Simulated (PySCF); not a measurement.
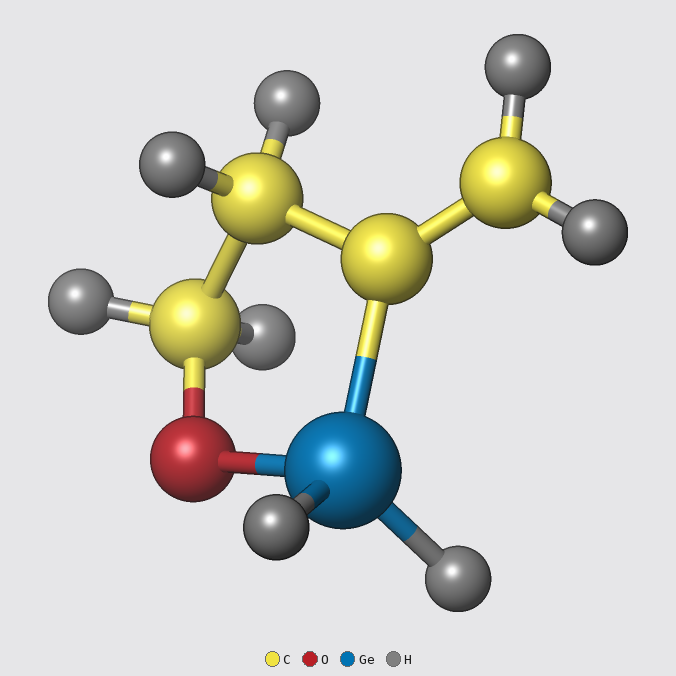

Computed geometry: GFN2-xTB optimisation. No frequency run is at hand to confirm it as a minimum. Method: ωB97X-D/def2-SVPD, gas phase (PySCF 2.14.0). Excitations: vertical, linear response.

Q: Give the brightest of the 8 lowest singlets at this level.

A: 7.11 eV.

Q: What is the HOMO–LUMO gap?

A: 10.76 eV.

Q: What is the lowest vertical singlet excitation?

A: 6.43 eV.

Q: Give the HOMO energy (Kohn–Sham orbital) at this level.

A: −9.41 eV.

The geometry is semi-empirical. Around Ge such bond lengths and angles can be off by a tenth of an ångström or more and by several degrees, and values that hang on the shape move with them.

The TDDFT wB97X-D/def2-SVPD run behind this (14 atoms in its input) took 39 s (wall time) on one thread of Arm Neoverse V2, with a peak memory of 0.9 GiB. The host was shared, so the time is rough.
